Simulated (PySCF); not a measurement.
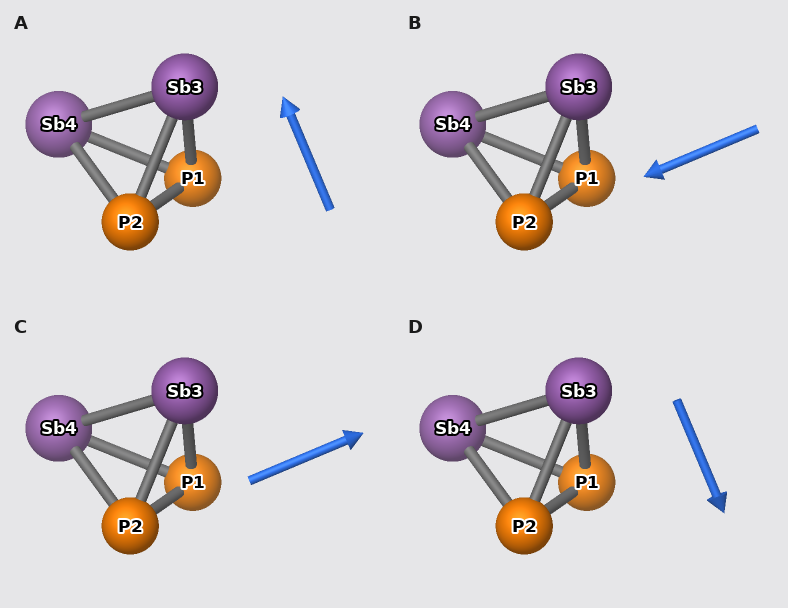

The same molecule four times, each with an arrow. The geometry was computed by an optimisation with PBE0-D3(BJ)/def2-SVP. No frequency run is at hand to confirm it as a minimum. Method: ωB97X-D/def2-SVPD, gas phase, core potentials on Sb (PySCF 2.14.0).

> Which arrow points along the dipole moment, from the negative to the positive end?

A. The dipole moment is 1.68 D; it points from the side of P1, P2 to the side of Sb3, Sb4 (the outermost atoms at the two ends).

Run time: the TDDFT wB97X-D/def2-SVPD run behind this (4 atoms in its input) took 41 s of wall time on one thread of Arm Neoverse V1, with a peak memory of 0.56 GiB. The host was shared with other jobs, which can slow a run.
